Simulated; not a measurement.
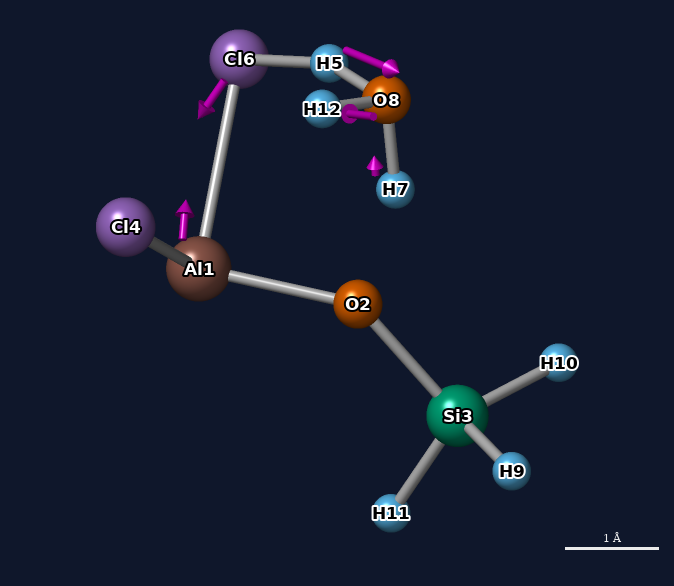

Arrows show the forces on the atoms, 0.9 Å of arrow for 1 eV/Å; forces under a tenth of the largest aren't drawn. Charge 0, doublet. Level of theory: PBE0-D4/def2-SVP.

Q: On which atom is the force largest, and how large is it?

A: On H5: 1.15 eV/Å.

Q: Which bond do the forces act along most?

A: H5–O8, now 1.182 Å: the forces pull its atoms together, so a first step downhill shortens it.

List the force components in the frame of the picture (x right, y up, z towards the viewer), in eV/Å.

```
atom     Fx     Fy     Fz
 Al1   0.04   0.49  −0.17
  O2   0.05  −0.03   0.00
 Si3  −0.01   0.00   0.00
 Cl4   0.00   0.00   0.01
  H5   0.64  −0.27   0.92
 Cl6  −0.32  −0.47  −0.15
  H7  −0.02   0.23   0.09
  O8  −0.38   0.05  −0.70
  H9   0.00   0.00   0.00
 H10   0.00   0.00   0.00
 H11   0.00   0.00   0.00
 H12   0.00   0.00   0.00
```

Cost: the PBE0-D4/def2-SVP run behind this (12 atoms in its input) took 2.1 min of wall time on 4 threads of AMD EPYC 7R13. The host was shared with other jobs. The program was a development build.
